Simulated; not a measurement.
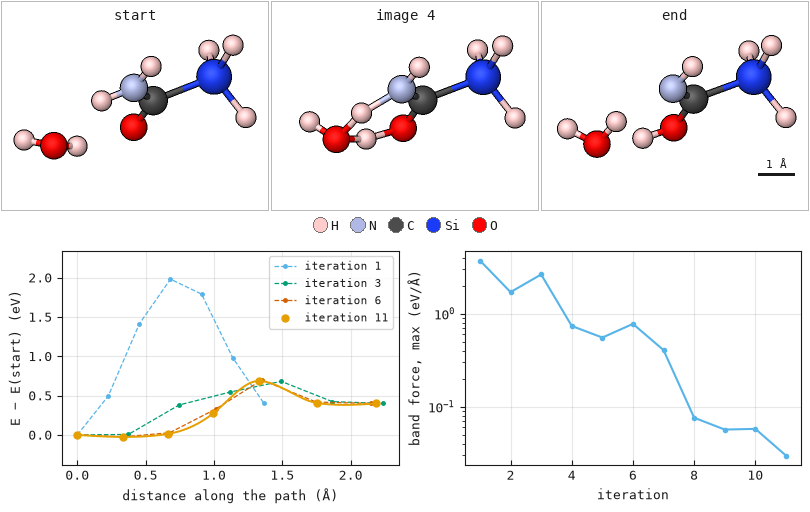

A search for the minimum-energy path of CH₇NO₂Si by the nudged elastic band. Images are numbered from 0 (start) to 6 (end). The plot follows the band through its iterations. The picture is a ball-and-stick view, seen from a free direction.

Method: RKS PBE0-D4/def2-SVP. Settings: 5 movable images; climbing image.

Question: Did the band converge, and can the barrier be trusted?

Answer: The run is converged, with reservations. The band converged in 11 iterations. The largest component of the band force went from 3.7 to 0.03 eV/Å. The climbing image converged on the top of the path. The largest force component is 0.32 eV/Å at the start and 0.35 eV/Å at the end; unless such forces sit on atoms held in place, that end is no minimum, and the barrier measured from it can be far off. The first iteration put the highest image at 1.98 eV. Relative to the start the highest point is image 4 at +0.69 eV and the end lies at +0.40 eV, but the profile dips to −0.03 eV at image 1 on the way, so an end point isn't at the bottom of its valley along this path.

Cost: 41 s on 8 threads of Intel Xeon 6975P-C, on a shared host.
